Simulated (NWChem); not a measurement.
Run report: CH₄ClGa, single-point calculation

The run: single-point calculation of CH₄ClGa, multiplicity 3. Method and program: B3LYP/def2-SVP, UKS (NWChem 7.3.0).

The geometry is that of the parent species in another charge or spin state. The geometry comes from this level: PBE0-D4/def2-TZVP.

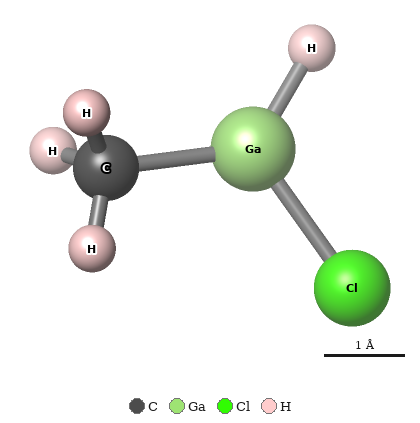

Figure 1. The structure (ball-and-stick view, seen at a tilt). Sticks mark near contacts.

Input
```python
from ase import Atoms
from ase.calculators.nwchem import NWChem

atoms = Atoms('CGaClHHHH', positions=[
    [-0.730500, 0.588300, -0.200700],
    [0.846300, -0.538100, 0.035700],
    [0.865000, -1.794800, 1.792800],
    [-0.435900, 1.637200, -0.283800],
    [-1.418300, 0.473600, 0.636300],
    [-1.245900, 0.318700, -1.126000],
    [2.119300, -0.684800, -0.854300],
])

calc = NWChem(
    label='mol',
    theory='dft',
    memory='2200 mb',
    basis='def2-SVP',
    basispar='spherical bse',
    dft={'xc': 'b3lyp', 'mult': '3', 'grid': 'xfine', 'convergence': 'energy 1e-08', 'iterations': '100', 'mulliken': None},
    task='energy',
)
atoms.calc = calc

print(f"energy = {atoms.get_potential_energy():.6f} eV")
```

File mol.nwi
```
title "mol"

permanent_dir mol

scratch_dir mol

start mol

geometry units angstrom nocenter noautosym noautoz
  C  -7.3050000000000004e-01 5.8830000000000005e-01 -2.0069999999999999e-01
  Ga 8.4630000000000005e-01 -5.3810000000000002e-01 3.5700000000000003e-02
  Cl 8.6499999999999999e-01 -1.7948000000000000e+00 1.7927999999999999e+00
  H  -4.3590000000000001e-01 1.6372000000000000e+00 -2.8380000000000000e-01
  H  -1.4182999999999999e+00 4.7360000000000002e-01 6.3629999999999998e-01
  H  -1.2459000000000000e+00 3.1869999999999998e-01 -1.1259999999999999e+00
  H  2.1193000000000000e+00 -6.8479999999999996e-01 -8.5429999999999995e-01
end

memory 2200 mb

basis spherical bse noprint
   * library def2-SVP
end

dft
  xc b3lyp
  mult 3
  grid xfine
  convergence energy 1e-08
  iterations 100
  mulliken
end

task dft energy
```

Launched with:
```bash
export ASE_NWCHEM_COMMAND="nwchem PREFIX.nwi > PREFIX.nwo"
python run.py
```

Log
```
energy = -65989.773597 eV
```

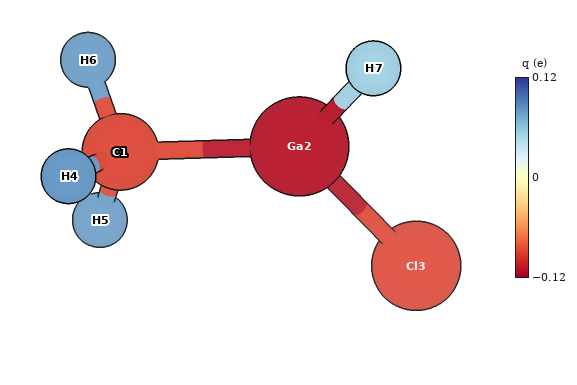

Figure 2. Mulliken charges, as the colour of each atom (ball-and-stick view, seen at a tilt; atoms are numbered from 1 in the order of the input; Mulliken charges depend strongly on the basis). By element: C −0.09, Ga −0.11, Cl −0.09 and H +0.05 to +0.08 e.

Results in brief

- outcome: converged
- total energy: −2425.079470 hartree
- basis functions: 84
- ⟨S²⟩: 2.005
- dipole moment: 2.22 D
- hardware: 1 thread of Intel Xeon (Sapphire Rapids), 16 GiB of memory available, shared host
- wall time: 58 s
- peak memory: 0.14 GiB
